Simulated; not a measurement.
Input of the run:

```
crystal:
  lattice:
    - [3.949837, 0.0, 0.0]
    - [0.0, 3.949837, 0.0]
    - [0.0, 0.0, 3.949837]
  atoms:
    - { symbol: Mo, position: [0.5, 0.5, 0.5], spin: 1.29 }
    - { symbol: O, position: [0.5, 0.5, 0.0] }
    - { symbol: O, position: [0.0, 0.5, 0.5] }
    - { symbol: O, position: [0.5, 0.0, 0.5] }
    - { symbol: La, position: [0.0, 0.0, 0.0] }
kpoints:
  mp_grid: { grid: [5, 5, 5], shift: [0, 0, 0] }
magnetization:
  spin_polarized: true
scf:
  occupations: { method: fermi_dirac }
hamiltonian:
  pseudopotentials: { kind: paw }
  xc: hse06
basis:
  ecutwfc: 420
  fft_grid_basis: typed
output:
  forces: true
  stress: true
  eigenvalues: true
  bader: true
  populations: true
  elf: true
  write_potential: true
  volumetric_format: npy
  dos:
    e_range: [-12, 8]
    de: 0.05
    projected: { site_lists: { La: [La], Mo: [Mo], O: [O] } }
```

What will the density of states look like?

It is a metal. The density of states at the Fermi level is about 0.7 per eV and cell (mean within 0.25 eV), or 0.14 per atom. By projected weight, the states within 0.3 eV of the Fermi level are Mo (60 %), La (25 %) and O (15 %). At the Fermi level spin up gives about 0.45 and spin down about 0.25 states per eV, a polarisation (up − down)/(up + down) of about 0.3. The two spin channels differ: the cell has a net moment of 2.7 μB, with spin up in the majority.

The structure was built from a prototype or by substitution, so it need not be a known phase. The cell is at 14 GPa in this functional.

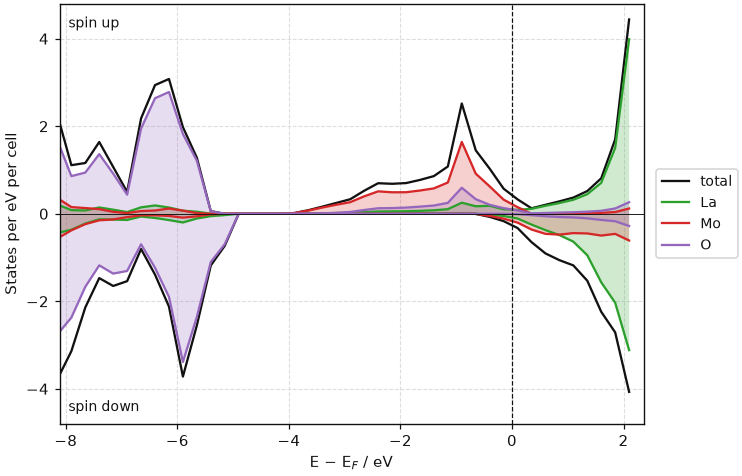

Density of states. Energies are counted from the Fermi level. The partial curves are projected on Löwdin-orthogonalised atomic shells. Spin-down states are drawn negative.

Figure made from data computed with an electronic-structure code.

Run time: the run behind this (5 atoms in its input) took 64 s of wall time on 2 threads (processor not recorded). The program was a development build.
